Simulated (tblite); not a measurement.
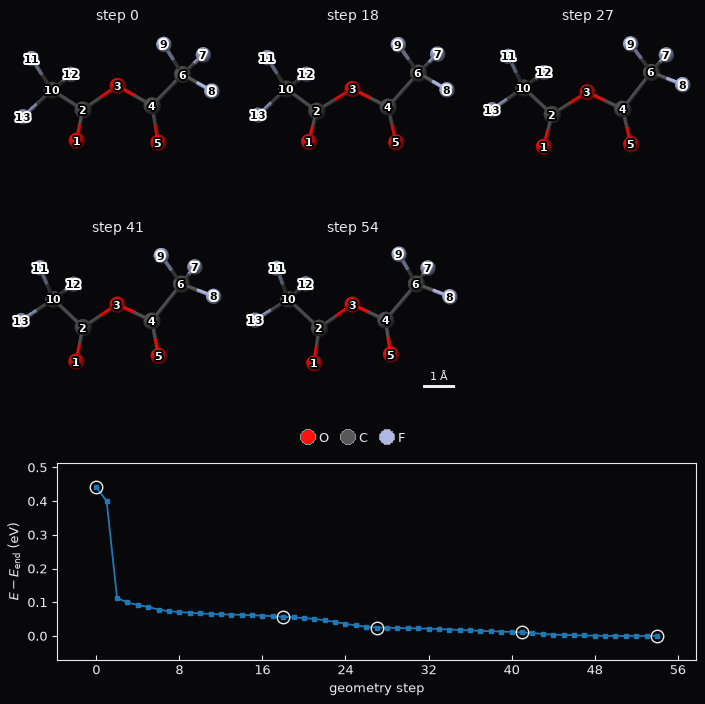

Frames of a relaxation of C₄O₃F₆, marked on the history of the run. A ball-and-stick model, seen at a tilt.

All numbers below come from GFN2-xTB geometry optimisation, gas phase (tblite). 

Question: Describe the path.

Answer: O1 moves most after the best rigid fit: 0.76 Å. By element the largest moves are O 0.76 Å, F 0.40 Å, C 0.31 Å. Among the contacts that change: O1–C2 1.232 → 1.178 Å, C2–C10 1.523 → 1.562 Å, C4–O5 1.217 → 1.178 Å, C6–F7 1.367 → 1.333 Å. Bond angles that change, for instance: C2–O3–C4 115.4° → 122.3°, O1–C2–O3 123.7° → 127.7°, C4–C6–F8 114.0° → 110.8°. Among other motions, groups turn about C2–O3 by about 25°, O3–C4 by about 20°, C2–C10 by about 20°. The energy falls by 0.442 eV in 54 geometry steps. From step 0 to 18: O1 moves most (0.14 Å), energy −0.386 eV. From step 18 to 27: F atoms move most (0.25 Å), energy −0.032 eV. From step 27 to 41: O atoms move most (0.23 Å), energy −0.014 eV. From step 41 to 54: O atoms move most (0.24 Å), energy −0.011 eV.

```csv
step,"E − E(0), eV"
0,0.0000
1,-0.0431
2,-0.3299
3,-0.3431
4,-0.3506
5,-0.3566
6,-0.3642
7,-0.3691
8,-0.3717
9,-0.3735
10,-0.3755
12,-0.3781
15,-0.3809
17,-0.3839
19,-0.3875
22,-0.3959
24,-0.4064
26,-0.4153
29,-0.4190
31,-0.4201
33,-0.4220
35,-0.4247
38,-0.4285
40,-0.4305
42,-0.4338
45,-0.4395
47,-0.4411
49,-0.4423
52,-0.4425
54,-0.4425
```

Timing: the GFN2-xTB geometry optimisation behind this (13 atoms in its input) took 0.36 s of wall time on 2 threads of Intel Xeon Platinum 8488C, with a peak memory of 0.18 GiB. The host was shared with other jobs.
